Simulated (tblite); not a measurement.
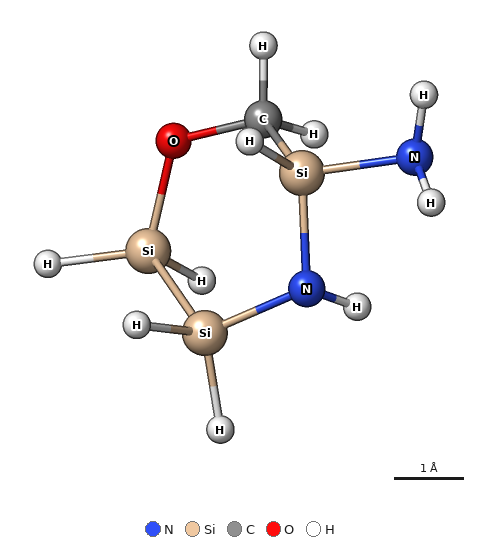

Fig. 1: The input geometry (ball-and-stick view, seen at a tilt).

## Run report: CH₁₀N₂OSi₃, geometry relaxation (part 1 of 2)

System: CH₁₀N₂OSi₃.
Method: GFN2-xTB geometry optimisation, gas phase (tblite 0.8.0).

It belongs to a series of runs on one base structure; here: C replaced by Si.

## Input file
```
{"job": {"kind": "relax", "xc": "GFN2-xTB", "basis": "xTB"}, "charge": 0, "multiplicity": 1}
N      2.523500    -0.761100    -0.443700
Si     1.155800    -0.217200     0.404200
C      0.563600     1.504500    -0.135200
O     -0.732600     2.015300     0.301400
Si    -2.107800     1.111000    -0.051600
Si    -1.470800    -1.177700     0.412700
N      0.150000    -1.495900    -0.066900
H      2.583500    -1.757000    -0.274400
H      3.360300    -0.370400    -0.023000
H      1.457800    -0.323900     1.855900
H      0.578000     1.558600    -1.236900
H      1.293900     2.226500     0.221800
H     -3.259500     1.536400     0.792800
H     -2.379000     1.236800    -1.515700
H     -1.574100    -1.413900     1.876400
H     -2.344500    -2.103800    -0.325500
H      0.194900    -1.555900    -1.073000
```

The first line tells a small driver script what to run in tblite; the rest is the geometry in Å.

Run on 1 CPU thread, shared host.

Launch command:
```bash
OMP_NUM_THREADS=1 python <driver script> task.json out
```

## Output
```
step      E/eV     max force
  0    -609.55543    2.210
  1    -609.74238    1.340
  2    -609.90952    1.035
  3    -610.00637    0.973
  4    -610.10353    0.993
  5    -610.17590    0.670
  6    -610.22850    0.597
  7    -610.27904    0.583
  8    -610.31341    0.364
  9    -610.32787    0.289
 10    -610.33922    0.243
 11    -610.35044    0.320
 12    -610.36108    0.309
 13    -610.37229    0.235
 14    -610.38303    0.264
 15    -610.39168    0.315
 16    -610.39856    0.240
 17    -610.40386    0.157
 18    -610.40839    0.170
 19    -610.41370    0.203
 20    -610.41976    0.218
 21    -610.42552    0.202
 22    -610.43038    0.194
 23    -610.43503    0.173
 24    -610.43988    0.180
 25    -610.44492    0.250
 26    -610.44884    0.223
 27    -610.45232    0.152
 28    -610.45575    0.162
 29    -610.46214    0.195
 30    -610.46872    0.259
 31    -610.47620    0.233
 32    -610.48080    0.461
 33    -610.48380    0.169
 34    -610.48863    0.190
 35    -610.49386    0.342
 36    -610.49945    0.337
 37    -610.50713    0.333
 38    -610.51333    0.318
 39    -610.50501    0.843
 40    -610.51838    0.128
 41    -610.51981    0.108
 42    -610.52394    0.217
 43    -610.52604    0.119
 44    -610.52996    0.115
 45    -610.53128    0.119
 46    -610.53360    0.105
 47    -610.53504    0.079
 48    -610.53664    0.095
 49    -610.53782    0.078
 50    -610.53904    0.086
 51    -610.54034    0.086
 52    -610.54188    0.100
 53    -610.54336    0.090
 54    -610.54452    0.078
 55    -610.54542    0.070
 56    -610.54633    0.077
 57    -610.54758    0.116
 58    -610.54919    0.091
 59    -610.55069    0.103
 60    -610.55170    0.124
 61    -610.55225    0.111
 62    -610.55279    0.107
 63    -610.55366    0.077
 64    -610.55461    0.070
 65    -610.55531    0.055
 66    -610.55573    0.063
 67    -610.55610    0.061
 68    -610.55662    0.066
 69    -610.55729    0.073
 70    -610.55786    0.054
 71    -610.55816    0.036
 72    -610.55833    0.029
 73    -610.55850    0.041
 74    -610.55870    0.046
 75    -610.55889    0.033
 76    -610.55906    0.032
 77    -610.55922    0.035
 78    -610.55945    0.046
 79    -610.55970    0.050
 80    -610.55991    0.031
 81    -610.56001    0.022
 82    -610.56005    0.020
 83    -610.56009    0.017
 84    -610.56015    0.019
 85    -610.56022    0.028
 86    -610.56030    0.025
 87    -610.56034    0.016
 88    -610.56037    0.012
 89    -610.56040    0.015
 90    -610.56045    0.018
 91    -610.56051    0.020
 92    -610.56057    0.016
 93    -610.56059    0.012
 94    -610.56061    0.010
 95    -610.56064    0.013
 96    -610.56068    0.019
 97    -610.56075    0.024
 98    -610.56083    0.020
 99    -610.56088    0.013
100    -610.56091    0.014
101    -610.56095    0.015
102    -610.56100    0.020
103    -610.56110    0.024
104    -610.56120    0.021
105    -610.56126    0.016
106    -610.56129    0.010
```

## Trajectory as extended XYZ (Å, eV, eV/Å), 28 of the 107 frames kept, from step=0 to step=106
```
17
Properties=species:S:1:pos:R:3:forces:R:3 step=0 energy=-609.55543
N     2.5235   -0.7611   -0.4437    1.6160   0.0630   0.0770
Si    1.1558   -0.2172    0.4042    0.1960   0.7460   1.4630
C     0.5636    1.5045   -0.1352   -0.6580   0.8240  -0.0780
O    -0.7326    2.0153    0.3014    0.0070  -1.3470  -0.4640
Si   -2.1078    1.1110   -0.0516    0.7540  -0.7700   0.2810
Si   -1.4708   -1.1777    0.4127   -1.9520   0.9410   0.4360
N     0.1500   -1.4959   -0.0669   -0.9590  -0.4840  -0.4180
H     2.5835   -1.7570   -0.2744    0.1740  -0.0790  -0.3710
H     3.3603   -0.3704   -0.0230    0.1470  -0.0040  -0.5720
H     1.4578   -0.3239    1.8559   -0.4360   0.2060  -0.1540
H     0.5780    1.5586   -1.2369    0.0380  -0.0040   0.2170
H     1.2939    2.2265    0.2218    0.0020   0.2660   0.0130
H    -3.2595    1.5364    0.7928    0.6480   0.2090  -0.3360
H    -2.3790    1.2368   -1.5157   -0.0350   0.2130   0.3480
H    -1.5741   -1.4139    1.8764    0.1950  -0.1600  -0.3410
H    -2.3445   -2.1038   -0.3255    0.1740  -0.1300   0.0650
H     0.1949   -1.5559   -1.0730    0.0900  -0.4900  -0.1670
17
Properties=species:S:1:pos:R:3:forces:R:3 step=4 energy=-610.10353
N     2.5804   -0.7480   -0.4142   -0.1160   0.0620   0.2370
Si    1.1659   -0.2156    0.4421   -0.0480  -0.1670  -0.2230
C     0.5601    1.5337   -0.1328    0.3960  -0.4370   0.0210
O    -0.7430    1.8990    0.2783    0.2740   0.0730   0.2690
Si   -2.0739    1.0309   -0.0448   -0.3980   0.4280  -0.3290
Si   -1.6143   -1.1149    0.4264    0.4170  -0.9000  -0.0480
N     0.0434   -1.4490   -0.0749    0.0070   0.6700  -0.0680
H     2.6185   -1.7573   -0.3229    0.2900   0.1560  -0.2050
H     3.4413   -0.3540   -0.0690    0.1060  -0.0510  -0.1980
H     1.4054   -0.2968    1.8846   -0.3000   0.1210   0.0990
H     0.5850    1.5617   -1.2269    0.1110   0.0450  -0.0510
H     1.2775    2.2759    0.2242   -0.2590   0.2270   0.0440
H    -3.1680    1.5683    0.7529    0.1640   0.3130   0.1040
H    -2.3826    1.2588   -1.4668   -0.0840   0.0230  -0.0950
H    -1.5569   -1.4372    1.8536   -0.0570  -0.1050   0.0700
H    -2.3401   -2.1269   -0.3203   -0.2410  -0.2430  -0.0600
H     0.1943   -1.6166   -1.0704   -0.2600  -0.2130   0.4350
17
Properties=species:S:1:pos:R:3:forces:R:3 step=8 energy=-610.31341
N     2.6117   -0.7325   -0.3621    0.1400  -0.0470  -0.1670
Si    1.1849   -0.2182    0.4543    0.1480   0.2070   0.0870
C     0.6109    1.5099   -0.1301   -0.2020   0.2980  -0.0130
O    -0.7092    1.8099    0.3055   -0.1020  -0.0880  -0.0130
Si   -2.0823    1.0175   -0.0730    0.0270   0.0130   0.1260
Si   -1.6723   -1.1822    0.4262   -0.0790   0.1900  -0.0410
N    -0.0179   -1.3209   -0.0932    0.1820  -0.3130   0.0330
H     2.7014   -1.7343   -0.3995    0.0620  -0.0780  -0.0590
H     3.5132   -0.3442   -0.1367   -0.1400   0.1350   0.0180
H     1.3035   -0.2554    1.9178   -0.1560   0.0120  -0.0060
H     0.6175    1.5678   -1.2250    0.1160  -0.0430   0.0040
H     1.2201    2.3400    0.2332    0.1260  -0.0740   0.0440
H    -3.0810    1.6686    0.7583    0.0560   0.2340   0.1260
H    -2.4070    1.2854   -1.4787   -0.0240   0.0120  -0.1730
H    -1.5600   -1.4822    1.8582   -0.1600  -0.1480   0.0370
H    -2.3882   -2.2060   -0.3325   -0.0370  -0.1570   0.0410
H     0.1476   -1.7109   -1.0036    0.0410  -0.1540  -0.0410
17
Properties=species:S:1:pos:R:3:forces:R:3 step=12 energy=-610.36108
N     2.6223   -0.7349   -0.3807   -0.0870   0.0750   0.0050
Si    1.2007   -0.2019    0.4499   -0.1660  -0.2380  -0.1070
C     0.6022    1.5315   -0.1288    0.1530  -0.1910   0.0350
O    -0.7161    1.7972    0.3113    0.0370   0.1270  -0.0860
Si   -2.0966    1.0257   -0.0709   -0.0470   0.0080  -0.0760
Si   -1.6733   -1.1833    0.4160    0.0930  -0.1150  -0.0030
N     0.0037   -1.3438   -0.0796   -0.0850  -0.0440   0.0540
H     2.7296   -1.7383   -0.4224    0.0330   0.1170   0.0110
H     3.5059   -0.3153   -0.1443   -0.0220   0.0380  -0.0250
H     1.2559   -0.2444    1.9214   -0.0400   0.0250  -0.1050
H     0.6409    1.5672   -1.2248   -0.0560   0.1030   0.0400
H     1.2299    2.3445    0.2446   -0.0520   0.0000   0.0120
H    -3.0525    1.7318    0.7830    0.1350   0.0690  -0.0310
H    -2.4138    1.2892   -1.5017    0.0130  -0.0280   0.1710
H    -1.5966   -1.5175    1.8571   -0.1340  -0.0340  -0.1660
H    -2.3990   -2.2418   -0.3206    0.1250   0.0990   0.1210
H     0.1496   -1.7539   -0.9901    0.1000  -0.0100   0.1500
17
Properties=species:S:1:pos:R:3:forces:R:3 step=16 energy=-610.39856
N     2.6204   -0.7187   -0.3967   -0.0350   0.0500   0.0170
Si    1.1862   -0.2247    0.4337    0.0180   0.1160   0.0810
C     0.6137    1.5218   -0.1235   -0.0600   0.0290  -0.0800
O    -0.7133    1.7992    0.2919    0.0960   0.0170  -0.0220
Si   -2.1021    1.0291   -0.0703    0.2090   0.0290   0.1150
Si   -1.6741   -1.1893    0.4069   -0.0950   0.0770   0.0120
N     0.0005   -1.3804   -0.0571    0.0210  -0.0210  -0.0320
H     2.7654   -1.7164   -0.4446   -0.0050   0.0630   0.0180
H     3.4936   -0.2755   -0.1607   -0.0750   0.0560  -0.0240
H     1.1998   -0.2293    1.9029    0.0440  -0.0420  -0.0080
H     0.6536    1.5890   -1.2162    0.0180   0.0260  -0.0510
H     1.2286    2.3433    0.2605   -0.0170  -0.1520   0.0510
H    -2.9877    1.8077    0.7950    0.0280  -0.0400  -0.0350
H    -2.4210    1.2882   -1.4889   -0.0650  -0.0210  -0.0160
H    -1.6618   -1.5615    1.8254   -0.0500   0.0060   0.1220
H    -2.3841   -2.2617   -0.2888   -0.0420  -0.0670  -0.1400
H     0.1755   -1.8086   -0.9500    0.0110  -0.1270  -0.0070
17
Properties=species:S:1:pos:R:3:forces:R:3 step=20 energy=-610.41976
N     2.6065   -0.6950   -0.4032    0.0170   0.0090  -0.0350
Si    1.1715   -0.2247    0.4314   -0.0540  -0.0990  -0.0670
C     0.6181    1.5155   -0.1399    0.0850   0.0330   0.0140
O    -0.6910    1.8167    0.2792   -0.0780   0.0470   0.0320
Si   -2.0697    1.0379   -0.0557   -0.1790  -0.0650  -0.1060
Si   -1.6865   -1.1922    0.4055    0.0520  -0.1570   0.0180
N    -0.0017   -1.4004   -0.0498   -0.0860   0.0610  -0.0230
H     2.7818   -1.6863   -0.4505   -0.0370  -0.0080   0.0200
H     3.4691   -0.2324   -0.1753    0.0120   0.1230  -0.0070
H     1.1816   -0.2314    1.8959    0.0470  -0.0140   0.0780
H     0.6660    1.6101   -1.2290    0.0620  -0.0030  -0.0520
H     1.2332    2.3084    0.2836    0.2150   0.0380  -0.0080
H    -2.9434    1.8397    0.7945   -0.0200  -0.0310   0.0420
H    -2.4392    1.2787   -1.4740    0.0150  -0.0390   0.0780
H    -1.7152   -1.5815    1.8308   -0.0200   0.0560  -0.0460
H    -2.3813   -2.2796   -0.3046    0.0150   0.1020  -0.0610
H     0.1933   -1.8714   -0.9197   -0.0440  -0.0560   0.1230
17
Properties=species:S:1:pos:R:3:forces:R:3 step=24 energy=-610.43988
N     2.5977   -0.6666   -0.4139   -0.0110  -0.0140   0.0000
Si    1.1523   -0.2341    0.4239    0.0700   0.0930   0.0580
C     0.6346    1.5190   -0.1515   -0.0280  -0.0340   0.0690
O    -0.6808    1.8322    0.2650    0.0390  -0.0940  -0.1140
Si   -2.0612    1.0303   -0.0498    0.0540   0.0320   0.1230
Si   -1.7006   -1.2147    0.4075   -0.0680   0.1630  -0.0340
N    -0.0227   -1.4042   -0.0488    0.0690  -0.0520  -0.0830
H     2.7936   -1.6550   -0.4519    0.0650   0.0500   0.0210
H     3.4432   -0.1638   -0.1956   -0.0730  -0.0230  -0.0370
H     1.1757   -0.2379    1.9006    0.0290  -0.0120  -0.1180
H     0.6947    1.6304   -1.2443    0.0440  -0.0150   0.1700
H     1.2823    2.2780    0.2994   -0.0340   0.0060  -0.1060
H    -2.9055    1.8604    0.8038   -0.0580  -0.0680   0.0530
H    -2.4575    1.2609   -1.4506   -0.0100  -0.0150  -0.0920
H    -1.7711   -1.5892    1.8315   -0.0070  -0.0190  -0.0040
H    -2.3803   -2.2782   -0.3425   -0.0370   0.0280  -0.0490
H     0.1987   -1.9554   -0.8633   -0.0420  -0.0250   0.1450
17
Properties=species:S:1:pos:R:3:forces:R:3 step=27 energy=-610.45232
N     2.5902   -0.6470   -0.4199    0.0000  -0.0460  -0.0630
Si    1.1466   -0.2368    0.4228   -0.0040  -0.0210  -0.0700
C     0.6489    1.5144   -0.1471   -0.0020  -0.0030  -0.0240
O    -0.6695    1.8274    0.2413   -0.0030   0.0660   0.0680
Si   -2.0551    1.0276   -0.0368   -0.0020   0.0990  -0.0950
Si   -1.7169   -1.2172    0.4034   -0.0080   0.1070  -0.0400
N    -0.0368   -1.3979   -0.0526   -0.0160   0.0380   0.0510
H     2.8157   -1.6270   -0.4525    0.0760  -0.0370   0.0180
H     3.4204   -0.1173   -0.2185    0.0190   0.0230  -0.0210
H     1.1727   -0.2420    1.8901    0.0390  -0.0140   0.0650
H     0.7241    1.6414   -1.2312    0.0480  -0.0960  -0.0660
H     1.3122    2.2653    0.2942   -0.1330   0.0450   0.0590
H    -2.8865    1.8683    0.8211   -0.0400  -0.0780   0.0390
H    -2.4711    1.2466   -1.4444    0.0140  -0.0230   0.0580
H    -1.8105   -1.5975    1.8265   -0.0120  -0.0470  -0.0260
H    -2.3861   -2.2706   -0.3756   -0.0240   0.0600   0.0060
H     0.1946   -2.0256   -0.8014    0.0490  -0.0730   0.0400
17
Properties=species:S:1:pos:R:3:forces:R:3 step=31 energy=-610.47620
N     2.5820   -0.6367   -0.4540    0.0800  -0.0260   0.0220
Si    1.1437   -0.2471    0.4101    0.0230  -0.0800   0.1280
C     0.6609    1.5086   -0.1451   -0.0130   0.0510  -0.0320
O    -0.6558    1.8508    0.2216   -0.0310   0.0700  -0.0230
Si   -2.0448    1.0595   -0.0370   -0.0160  -0.1050   0.0850
Si   -1.7361   -1.1803    0.3868    0.0350  -0.2160   0.0800
N    -0.0542   -1.3907   -0.0539   -0.0460  -0.0450  -0.1190
H     2.8691   -1.6023   -0.4336    0.0180   0.0090   0.0040
H     3.3791   -0.0537   -0.2570    0.0280  -0.0180  -0.0820
H     1.2040   -0.2591    1.8831    0.0490   0.0060  -0.0070
H     0.7793    1.6168   -1.2271   -0.0950  -0.0290  -0.0990
H     1.3125    2.2625    0.3003    0.0180   0.0440   0.1160
H    -2.8982    1.8280    0.8653    0.0210   0.0240  -0.0200
H    -2.4846    1.2191   -1.4308   -0.0420   0.1350  -0.1140
H    -1.8638   -1.6149    1.8016   -0.0190   0.0180  -0.1420
H    -2.4026   -2.2171   -0.4238   -0.0170   0.1020   0.0410
H     0.2025   -2.1314   -0.6871    0.0060   0.0600   0.1610
17
Properties=species:S:1:pos:R:3:forces:R:3 step=35 energy=-610.49386
N     2.5845   -0.6250   -0.4618    0.0540  -0.0550   0.0610
Si    1.1428   -0.2599    0.4121    0.0130   0.0650  -0.0350
C     0.6737    1.5076   -0.1466   -0.0650  -0.0130   0.0090
O    -0.6476    1.8583    0.2018   -0.0470  -0.0250  -0.0330
Si   -2.0383    1.0575   -0.0297   -0.0320   0.0110  -0.0820
Si   -1.7512   -1.1875    0.3819    0.0640   0.0160  -0.0490
N    -0.0732   -1.3816   -0.0699    0.1290  -0.2020  -0.1900
H     2.9134   -1.5777   -0.4337   -0.0180   0.0290   0.0120
H     3.3639   -0.0062   -0.3016   -0.0210  -0.0350  -0.0700
H     1.2118   -0.2637    1.8830    0.0640  -0.0140   0.0360
H     0.8036    1.6088   -1.2314   -0.0710   0.0050   0.0390
H     1.3179    2.2620    0.3182   -0.0150  -0.0670  -0.0020
H    -2.8778    1.8306    0.8864    0.0380  -0.0070  -0.0550
H    -2.5027    1.2235   -1.4285    0.0180   0.1020   0.0940
H    -1.9110   -1.6350    1.7778   -0.0250  -0.0510   0.0320
H    -2.4216   -2.1910   -0.4545   -0.0620   0.0020  -0.0100
H     0.2048   -2.2086   -0.5843   -0.0250   0.2370   0.2450
17
Properties=species:S:1:pos:R:3:forces:R:3 step=39 energy=-610.50501
N     2.5964   -0.6248   -0.4596    0.1160   0.0510  -0.0190
Si    1.1520   -0.2669    0.4122    0.0220   0.0060   0.0510
C     0.6682    1.4983   -0.1407   -0.0300  -0.0460  -0.0210
O    -0.6543    1.8741    0.1533    0.0190  -0.0510   0.1460
Si   -2.0376    1.0587   -0.0395   -0.0500   0.0430   0.0010
Si   -1.7510   -1.1804    0.3534   -0.1260  -0.0340   0.0040
N    -0.0774   -1.3626   -0.1169    0.2680  -0.7990  -0.0290
H     2.9982   -1.5485   -0.4131   -0.1070   0.0550   0.0490
H     3.3378    0.0591   -0.4144   -0.1010  -0.0930  -0.0320
H     1.2812   -0.2845    1.8875    0.0040  -0.0070  -0.0730
H     0.8160    1.5782   -1.2238    0.0690   0.0930   0.0250
H     1.3036    2.2464    0.3472    0.0190  -0.0720  -0.1170
H    -2.8598    1.7992    0.9130   -0.0330   0.0430   0.0000
H    -2.5297    1.2807   -1.4093   -0.0540   0.0490  -0.0490
H    -1.9922   -1.6853    1.7301    0.0800   0.0370  -0.1100
H    -2.4868   -2.1115   -0.5167    0.0570  -0.0280  -0.0080
H     0.2284   -2.3181   -0.3432   -0.1530   0.7530   0.1840
17
Properties=species:S:1:pos:R:3:forces:R:3 step=43 energy=-610.52604
N     2.5950   -0.6279   -0.4604    0.0020   0.0530  -0.0250
Si    1.1543   -0.2643    0.4138   -0.0190  -0.0070  -0.0130
C     0.6585    1.4933   -0.1418    0.0390   0.0170  -0.0130
O    -0.6595    1.8692    0.1739    0.0340  -0.0670   0.0610
Si   -2.0465    1.0619   -0.0440    0.0210  -0.0140   0.0500
Si   -1.7489   -1.1824    0.3509   -0.0310   0.0550  -0.0660
N    -0.0688   -1.3709   -0.1013    0.0070  -0.0920   0.0750
H     2.9775   -1.5572   -0.4046   -0.0200   0.0070   0.0320
H     3.3406    0.0479   -0.4109   -0.0210  -0.0640  -0.0310
H     1.2866   -0.2848    1.8830    0.0140   0.0110   0.0210
H     0.8113    1.5899   -1.2220   -0.0450   0.0150  -0.0330
H     1.3066    2.2356    0.3329    0.0160   0.0070   0.0100
H    -2.8690    1.8049    0.9070   -0.0310   0.0290  -0.0050
H    -2.5318    1.2937   -1.4145   -0.0420   0.0430  -0.0510
H    -1.9763   -1.6808    1.7244    0.0400   0.0060  -0.0030
H    -2.4795   -2.1200   -0.5114    0.0330  -0.0540  -0.0490
H     0.2429   -2.2959   -0.3557    0.0040   0.0550   0.0400
17
Properties=species:S:1:pos:R:3:forces:R:3 step=47 energy=-610.53504
N     2.5926   -0.6290   -0.4653   -0.0140  -0.0380  -0.0340
Si    1.1573   -0.2620    0.4162    0.0420   0.0170   0.0320
C     0.6576    1.4893   -0.1456   -0.0030   0.0050   0.0290
O    -0.6577    1.8450    0.2063   -0.0010   0.0330  -0.0220
Si   -2.0557    1.0674   -0.0489    0.0030   0.0210  -0.0250
Si   -1.7579   -1.1808    0.3279    0.0050  -0.0530   0.0240
N    -0.0659   -1.3759   -0.0764    0.0520  -0.0490  -0.0050
H     2.9676   -1.5596   -0.3868    0.0080  -0.0120   0.0060
H     3.3459    0.0381   -0.4411   -0.0260  -0.0120  -0.0060
H     1.3055   -0.2823    1.8870    0.0020   0.0350  -0.0290
H     0.7920    1.6002   -1.2281   -0.0710  -0.0170   0.0310
H     1.3095    2.2280    0.3284    0.0050   0.0430   0.0010
H    -2.8771    1.8171    0.9004   -0.0020  -0.0060  -0.0050
H    -2.5477    1.3341   -1.4198    0.0400   0.0030   0.0570
H    -1.9630   -1.6846    1.7064   -0.0240   0.0350  -0.0410
H    -2.4759   -2.1340   -0.5319    0.0560  -0.0100  -0.0340
H     0.2659   -2.2990   -0.3092   -0.0720   0.0060   0.0200
17
Properties=species:S:1:pos:R:3:forces:R:3 step=51 energy=-610.54034
N     2.5855   -0.6399   -0.4850    0.0110   0.0080   0.0150
Si    1.1659   -0.2619    0.4184   -0.0260  -0.0150  -0.0340
C     0.6561    1.4902   -0.1378   -0.0440   0.0010  -0.0020
O    -0.6589    1.8500    0.2116   -0.0200   0.0230   0.0800
Si   -2.0574    1.0753   -0.0498    0.0260  -0.0480   0.0440
Si   -1.7532   -1.1788    0.3095    0.0170   0.0260  -0.0270
N    -0.0538   -1.3876   -0.0587   -0.0390   0.0400   0.0190
H     2.9757   -1.5598   -0.3652    0.0090  -0.0260  -0.0180
H     3.3297    0.0379   -0.4731    0.0030  -0.0100  -0.0320
H     1.3362   -0.2768    1.8826    0.0060   0.0370   0.0440
H     0.7667    1.5921   -1.2224    0.0530   0.0030  -0.0020
H     1.3124    2.2329    0.3287   -0.0430  -0.0080  -0.0560
H    -2.8912    1.8068    0.9050    0.0320  -0.0100  -0.0110
H    -2.5492    1.3609   -1.4118    0.0210   0.0060  -0.0140
H    -1.9767   -1.6823    1.6795   -0.0510   0.0030   0.0370
H    -2.4631   -2.1242   -0.5650    0.0540  -0.0150  -0.0370
H     0.2681   -2.3230   -0.2471   -0.0090  -0.0140  -0.0070
```

Cost: the GFN2-xTB geometry optimisation behind this (17 atoms in its input) took 1.5 s of wall time on one thread of Arm Neoverse N1, with a peak memory of 0.18 GiB. The machine was shared with other jobs, which can slow a run.
